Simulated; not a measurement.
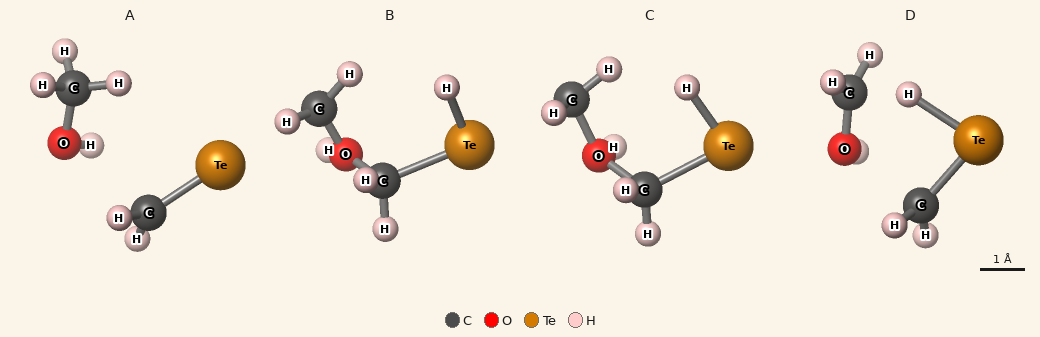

4 geometries from one relaxation of C₂H₆OTe, in shuffled order. The picture is a ball-and-stick view, seen at a tilt.

The run was meant to prepare an end point of a later path (hydrogen shift) calculation, from a guessed geometry; whether the relaxed structure still is that end point isn't judged here.

Method: RKS PBE-D4/def2-SVP. Settings: no spin polarisation; force threshold 0.02 eV/Å; at most 50 steps.

Q: Order the frames from highest to lowest energy.

A: B, C, D, A. They are steps 0, 7, 14, 32, at +104.1 kcal/mol, +63.3 kcal/mol, +41.8 kcal/mol relative to the last. Over 29 accepted moves (32 points after the start) the energy falls by 104.1 kcal/mol. Largest force component: 5.9 eV/Å at the start, 0.015 eV/Å at the end. The line search rejected the trial steps at points 18, 25, 29 of the run, counted from 0. The forces were under the threshold at step 23 (counted from 0), but the run went on from there. An H atom moves most after the best rigid fit: 1.67 Å. By element the largest moves are H 1.67 Å, C 0.97 Å, O 0.63 Å, Te 0.60 Å. Some distances before and after: C–H 3.231 → 1.120 Å, H–Te 1.703 → 3.005 Å, C–O 1.385 → 2.649 Å, C–C 2.228 → 3.352 Å. New bonds form: C–H (3.23 → 1.12 Å). Bonds break: C–O (1.38 → 2.65 Å), H–Te (1.70 → 3.01 Å). Among the angles between lasting bonds that change: Te–C–H 106.6° → 122.0°, Te–C–H 108.7° → 122.1°, H–C–H 103.0° → 115.7°.

Cost: the PBE-D4/def2-SVP relaxation behind this (10 atoms in its input) took 45 s on 2 threads of Intel Xeon Platinum 8488C (Sapphire Rapids), with a peak memory of 0.15 GiB. Launch command: `dft run input.yaml --threads 2 --pin off --max-ram 3072MiB --backend cpu --events-out ev --progress --plain --runs-dir out`. The host was shared, so the time is rough. The program was a development build.
